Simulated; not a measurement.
**Single-point calculation of KLuS2 (part 1 of 2)**

The run: single-point calculation of KLuS2 (R-3m, 4 atoms in the cell). Method and program: DFT, PBEsol, dispersion d4, plane waves, PAW, spin-orbit coupling.

The structure was built on a prototype by a generator; it need not be a known phase. Figures and captions count atoms from 1; the log counts them from 0 in places.

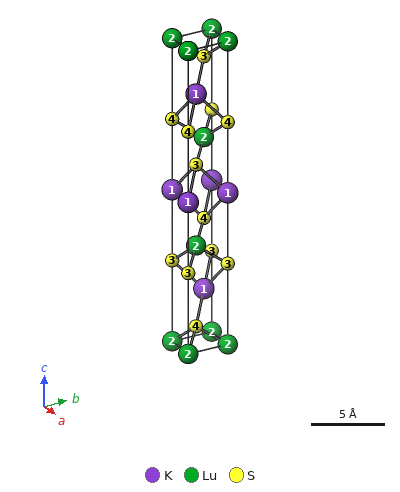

The structure (ball-and-stick view of the cell 3 times as large as that of the calculation, set on its symmetry axes, seen slightly off an axis; atoms are numbered from 1 in the order of the input). Near neighbours in the crystal (not all of them lie inside the picture): K has 6 S at 3.15 Å; Lu has 6 S at 2.71 Å; S has 3 K at 3.15 Å and 3 Lu at 2.71 Å.

**Summary**

| quantity | value |
| --- | --- |
| outcome | converged |
| space group (tolerance 0.01 Å) | R-3m (166) |
| electrons treated | 46 |
| free energy | −17922.1239 eV |
| Fermi energy | 8.064 eV |
| gap on the k-point mesh | 2.16 eV |
| net moment of the cell | 0.00 μB |
| integrated absolute moment | 0.00 μB |
| pressure | −2.51 GPa |
| largest force (length of the vector) | 0.117 eV/Å |
| hardware | 8 threads of Arm Neoverse V1, 24 GiB of memory available, shared host |
| wall time | 20 s (CPU time 2.2 min) |
| peak memory | 1.3 GiB |

**Remarks**

Settings chosen away from the usual ones: hamiltonian.dispersion = "d4".

**The input**
```yaml
crystal:
  lattice:
    - [1.985652702868, 1.146417122518, 7.208677032]
    - [-1.985652702868, 1.146417122518, 7.208677032]
    - [0.0, -2.292834245036, 7.208677032]
  atoms:
    - { symbol: K, position: [0.5, 0.5, 0.5] }
    - { symbol: Lu, position: [0.0, 0.0, 0.0] }
    - { symbol: S, position: [0.2667, 0.2667, 0.2667] }
    - { symbol: S, position: [0.7333, 0.7333, 0.7333] }
basis:
  ecutwfc: 420
  ecutrho_ratio: 4
kpoints:
  mp_grid: { grid: [8, 8, 8] }
hamiltonian:
  xc: pbesol
  dispersion: d4
scf:
  occupations: { method: gaussian, width: 0.05 }
output:
  forces: true
  stress: true
  write_density: true
  write_potential: true
  elf: true
  volumetric_format: npy
magnetization:
  noncollinear: true
  spin_orbit: true
```

Command:
```bash
dft run input.yaml --threads 8 --pin off --max-ram 15360MiB --backend cpu --events-out ev --progress --plain --runs-dir out
```

**Log**
```
basis.fft_grid_basis auto: the FFT boxes are laid along the combinations [[1, -1, 0], [0, 1, 0], [0, -1, 1]] of the cell's own vectors, 3.971, 7.565 and 3.971 Å long. The dense box has 27×54×27 points. Along the cell's own vectors, as sized, it would have 54×54×54, 4.00 times as many. Of the 12 symmetry operations that the crystal satisfies within crystal.symmetry.tolerance (time reversal apart; of a slab, those that keep its plane) the dense box along the cell's own vectors carries 12, and the one as laid loses 8 of those. basis.fft_grid_basis: typed keeps the cell's own vectors: state it where this run's energies or levels are differenced outside the engine with another run's, or held beside a run that keeps those vectors. Those combinations have planes normal to reciprocal vector 3, as the cell's own vectors have. Each planar average written beside output.write_density, output.write_potential has a row for each plane of the box: 27. The volumetric files lie along those combinations, not along the cell's own vectors: a cube or XSF file states them, and fields.json those of NumPy files.
Engine: dft, aarch64-unknown-linux-gnu
Pseudopotentials: kind: paw_fr
Pseudopotential: K, paw_fr, valence charge 9, recommended cutoff 420 eV (normal), K.paw#standard-fr
Pseudopotential: Lu, paw_fr, valence charge 25, recommended cutoff 420 eV (normal), Lu.paw#standard-fr
Pseudopotential: S, paw_fr, valence charge 6, recommended cutoff 420 eV (normal), S.paw#standard-fr
Functional definition: PBEsol
  exchange = pbesol_x
  correlation = pbesol_c
non-collinear run that drives no moment, with spin-orbit: no starting moment large enough to seed its density (crystal.atoms[].spin), no starting occupations that ask for one, no magnetisation constraint and no magnetic field, so the semilocal B_xc is pinned to zero
Crystal: 4 atoms, lattice volume = 98.458 Å³
Basis set: ecut = 420 eV, 1975 PW (Γ), FFT grids on a1−a2, a2, −a2+a3, exchange–correlation on 54×108×54 points (8 copies of the dense FFT grid, shifted against one another)
Bands: 56, of which v1, the nominal top of the filled ones, is band 46 counted from 1 (45 counted from 0)
Symmetry: 12 space group operations + 12 with time reversal
Magnetic group: BNS 166.98 (UNI 1328), of the structure as read, at distance tolerance 4.6e-5 Å
k-points: 65 of 512
Projection manifold: j_resolved (fully-relativistic pseudo-atomic orbitals)
Non-local potential: K, projectors of the file, l = 0: 3, l = 1: 4, l = 2: 4
Non-local potential: Lu, projectors of the file, l = 0: 3, l = 1: 4, l = 2: 4, l = 3: 6
Non-local potential: S, projectors of the file, l = 0: 2, l = 1: 4, l = 2: 4
PAW form: soft (Blöchl's): semilocal exchange-correlation on the pseudo side does not see the compensation charge
PAW frozen core: K, regenerated for the run's functional, and the local potential with it (the file was generated under x = pbe(κ = 0.804, μ = 0.2195149727645171), c = pbe(β = 0.06672455060314922))
PAW frozen core: Lu, regenerated for the run's functional, and the local potential with it (the file was generated under x = pbe(κ = 0.804, μ = 0.2195149727645171), c = pbe(β = 0.06672455060314922))
PAW frozen core: S, regenerated for the run's functional, and the local potential with it (the file was generated under x = pbe(κ = 0.804, μ = 0.2195149727645171), c = pbe(β = 0.06672455060314922))
PAW one-centre angular grid: K, 110 points (default); XC on 64 Gauss nodes
PAW one-centre angular grid: Lu, 590 points (default); XC on 64 Gauss nodes
PAW one-centre angular grid: S, 110 points (default); XC on 64 Gauss nodes
Initial density: superposition of atomic densities (chi_scale 0.1, normalization cell, long waves kept (reshape's long-wave potential 0.06 eV rms))
Initial wavefunctions: pseudopotential atomic-orbital guess
Functional: x = pbesol(κ = 0.804, μ = 0.12345679012345678), c = pbesol(β = 0.046)
SCF iter   1: F=—  HF=-17922.510672 eV  |F-HF|=—  |Δ(HF+E_count)|=         —  Δρ=3.55e-2  dr2=1.18e0  dr2_m=0.00e0 (ungated)  ethr=3.10e-3  |M|=0.00e0 ∫|m|=0.00e0 μB  |m|>n=0.0e0 m-floor=0.0e0 τ_xc=0.0e0  β_m=0.30  ⟨swp⟩=9.2  Hψ=10356  notcnv=0  defer=18
preconditioner: auto → Resta (q_TF=auto, 2.403 Å⁻¹)  ε∞=5.4  [insulator: Δε(μ)=1.887 eV  Ē_g=10.680 eV  σ=0.050 eV  W_gap=1.00  n_scr=28 (ndim 8)  ℏωp=22.5 eV  f_vac=0.000  D(μ)=0.00/eV (n_scr^D=0)  ε∞_Penn≈5.4]
spin=Noncollinear: Resta preconditioning applied to the charge; magnetization (m_x, m_y, m_z) channels mix plain (no charge-response kernel on spin).
SCF iter   2: F=—  HF=-17922.263439 eV  |F-HF|=—  |Δ(HF+E_count)|=   2.47e-1  Δρ=2.33e-2  dr2=5.35e-1  dr2_m=0.00e0 (ungated)  ethr=2.57e-3  |M|=0.00e0 ∫|m|=0.00e0 μB  |m|>n=0.0e0 m-floor=0.0e0 τ_xc=0.0e0  β_m=0.51  ⟨swp⟩=3.4  Hψ=3426  notcnv=0  defer=242
SCF iter   3: F=—  HF=-17922.135707 eV  |F-HF|=—  |Δ(HF+E_count)|=   1.28e-1  Δρ=8.77e-3  dr2=8.15e-2  dr2_m=0.00e0 (ungated)  ethr=1.16e-3  |M|=0.00e0 ∫|m|=0.00e0 μB  |m|>n=0.0e0 m-floor=0.0e0 τ_xc=0.0e0  β_m=0.46  ⟨swp⟩=3.0  Hψ=3865  notcnv=0  defer=242
SCF iter   4: F=—  HF=-17922.114971 eV  |F-HF|=—  |Δ(HF+E_count)|=   2.07e-2  Δρ=4.80e-3  dr2=2.12e-2  dr2_m=0.00e0 (ungated)  ethr=1.77e-4  |M|=0.00e0 ∫|m|=0.00e0 μB  |m|>n=0.0e0 m-floor=0.0e0 τ_xc=0.0e0  β_m=0.73  ⟨swp⟩=4.3  Hψ=4725  notcnv=0  defer=242
SCF iter   5: F=—  HF=-17922.124565 eV  |F-HF|=—  |Δ(HF+E_count)|=   9.59e-3  Δρ=2.02e-3  dr2=3.59e-3  dr2_m=0.00e0 (ungated)  ethr=4.61e-5  |M|=0.00e0 ∫|m|=0.00e0 μB  |m|>n=0.0e0 m-floor=0.0e0 τ_xc=0.0e0  β_m=0.70  ⟨swp⟩=2.1  Hψ=3853  notcnv=0  defer=246
SCF iter   6: F=—  HF=-17922.123628 eV  |F-HF|=—  |Δ(HF+E_count)|=   9.37e-4  Δρ=3.66e-4  dr2=1.52e-4  dr2_m=0.00e0 (ungated)  ethr=7.81e-6  |M|=0.00e0 ∫|m|=0.00e0 μB  |m|>n=0.0e0 m-floor=0.0e0 τ_xc=0.0e0  β_m=0.85  ⟨swp⟩=2.6  Hψ=3729  notcnv=0  defer=246
SCF iter   7: F=—  HF=-17922.123921 eV  |F-HF|=—  |Δ(HF+E_count)|=   2.93e-4  Δρ=1.75e-4  dr2=3.32e-5  dr2_m=0.00e0 (ungated)  ethr=3.31e-7  |M|=0.00e0 ∫|m|=0.00e0 μB  |m|>n=0.0e0 m-floor=0.0e0 τ_xc=0.0e0  β_m=0.92  ⟨swp⟩=2.8  Hψ=3243  notcnv=0  defer=246
SCF iter   8: F=—  HF=-17922.123929 eV  |F-HF|=—  |Δ(HF+E_count)|=   8.34e-6  Δρ=3.13e-5  dr2=1.87e-6  dr2_m=0.00e0 (ungated)  ethr=7.22e-8  |M|=0.00e0 ∫|m|=0.00e0 μB  |m|>n=0.0e0 m-floor=0.0e0 τ_xc=0.0e0  β_m=0.96  ⟨swp⟩=2.0  Hψ=2932  notcnv=0  defer=246
SCF iter   9: F=—  HF=-17922.123931 eV  |F-HF|=—  |Δ(HF+E_count)|=   1.83e-6  Δρ=2.20e-5  dr2=4.70e-7  dr2_m=0.00e0 (ungated)  ethr=4.06e-9  |M|=0.00e0 ∫|m|=0.00e0 μB  |m|>n=0.0e0 m-floor=0.0e0 τ_xc=0.0e0  β_m=0.98  ⟨swp⟩=3.2  Hψ=4110  notcnv=0  defer=246
SCF iter  10: F=-17922.123931 eV  HF=-17922.123931 eV  |F-HF|=2.18e-10  |Δ(HF+E_count)|=   2.68e-8  Δρ=2.63e-6  dr2=1.73e-8  dr2_m=0.00e0 (ungated)  ethr=2.17e-10  |M|=0.00e0 ∫|m|=0.00e0 μB  |m|>n=0.0e0 m-floor=0.0e0 τ_xc=0.0e0  ⟨swp⟩=18.6  Hψ=20399  notcnv=0
SCF 1 converged in 10 iterations: F = -17922.123931 eV  dr2 = 1.73e-8
  greatest PAW one-centre occupation: 0.998 electrons in one spin orbital (limit 2), on the Lu atom at site 1 (counted from 0), in its partial waves of l = 0
```

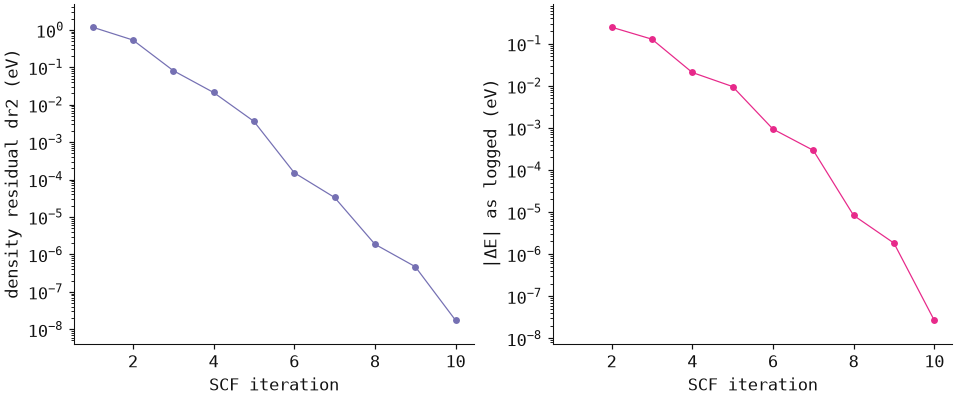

Convergence of the self-consistent field: density residual dr2 and size of the energy change against the SCF iteration. The residual falls at every step.

```
SCF converged after 10 iterations
Magnetization: |M| = 0.0000 μB,  M = (+0.0000, +0.0000, +0.0000) μB
Absolute magnetization: 0.0000 μB (∫|m|)
  site 0: m = (+0.0000, +0.0000, +0.0000) μB, |m| = 0.0000 μB  (R = 1.30 Å)
  site 1: m = (+0.0000, +0.0000, +0.0000) μB, |m| = 0.0000 μB  (R = 1.12 Å)
  site 2: m = (+0.0000, +0.0000, +0.0000) μB, |m| = 0.0000 μB  (R = 1.12 Å)
  site 3: m = (+0.0000, +0.0000, +0.0000) μB, |m| = 0.0000 μB  (R = 1.12 Å)
Free energy (F): -17922.123931 eV
Harris-Foulkes:  -17922.123931 eV  (|F-HF|=2.18e-10)
Internal energy: -17922.123931 eV  (E = F + TS)
E sigma→0 (E₀):  -17922.123931 eV
Fermi energy:    8.064382 eV
--- Per-component energies (eV) ---
  E_band       = -194.345655
  E_kinetic    = 887.871901
  E_local      = -9525.399432  (includes V_loc(G=0)·N_el)
  E_nonlocal   = 651.300492
  E_hartree    = 4039.711640
  E_xc         = -543.983637
  E_vxc        = -598.357674  (∫ρ·V_xc dr)
  E_paw        = -9201.949927  (= ΣΔE_a)
  E_vpaw       = 310.818332  (= ΣTr[D̂ρ^β])
  E_aug_tail   = 0.000022  (compensation charges beyond the density's cutoff)
  E_ewald      = -4230.599988
  E_disp       = -0.504128  (pairwise vdW)
  E_core_change = 1.429125  (= ΣΔE_core)
  E_smearing   = -0.000000  (= −TS)
  E_closure    = -0.000000  (closes the sum)
  Σ components = -17922.123931   (vs F -17922.123931, Δ=0.00e0)
--- Forces (eV/Å), atoms counted from 1 ---
  atom   1  K      0.00000000     0.00000000     0.00000000
  atom   2  Lu     0.00000000     0.00000000     0.00000000
  atom   3  S      0.00000000     0.00000000     0.11735267
  atom   4  S     -0.00000000    -0.00000000    -0.11735267
  max |Σ_I F_I| component: 1.39e-17 eV/Å
--- Stress (GPa, compression-positive) ---
       -2.945949       0.000000       0.000000
        0.000000      -2.945949      -0.000000
        0.000000      -0.000000      -1.624395
  P = ⅓ Tr σ = -2.5054 GPa (-25.054 kbar)
--- Band table (eV; the first three rows and the last of 65) ---
  k-point 0: bands = ["-47.9291", "-47.9291", "-23.6465", "-23.6465", "-21.9064", "-21.9064", "-16.8249", "-16.8249", "-16.7332", "-16.7332", "-5.7693", "-5.7693", "-5.4451", "-5.4451", "-5.3121", "-5.3121", "-4.8311", "-4.8311", "-3.5445", "-3.5445", "2.4560", "2.4560", "2.4718", "2.4718", "2.4837", "2.4837", "3.5855", "3.5855", "3.9207", "3.9207", "3.9784", "3.9784", "3.9874", "3.9874", "4.0037", "4.0037", "5.1521", "5.1521", "5.1634", "5.1634", "6.6692", "6.6692", "6.8913", "6.8913", "6.9830", "6.9830", "10.4459", "10.4459", "10.5061", "10.5061", "10.5507", "10.5507", "10.7170", "10.7170", "12.3051", "12.3051"]
  k-point 1: bands = ["-47.9286", "-47.9286", "-23.6495", "-23.6495", "-21.9024", "-21.9024", "-16.8268", "-16.8268", "-16.7483", "-16.7483", "-5.7531", "-5.7531", "-5.4860", "-5.4860", "-5.3523", "-5.3523", "-4.6690", "-4.6690", "-3.5958", "-3.5958", "2.4566", "2.4566", "2.4703", "2.4703", "2.4831", "2.4831", "3.7358", "3.7358", "3.9240", "3.9240", "3.9818", "3.9818", "3.9947", "3.9947", "4.0075", "4.0075", "4.9638", "4.9638", "5.2159", "5.2159", "6.2094", "6.2094", "6.6785", "6.6785", "6.7518", "6.7518", "10.3482", "10.3482", "10.8157", "10.8157", "10.9334", "10.9334", "11.2114", "11.2114", "12.1027", "12.1027"]
```
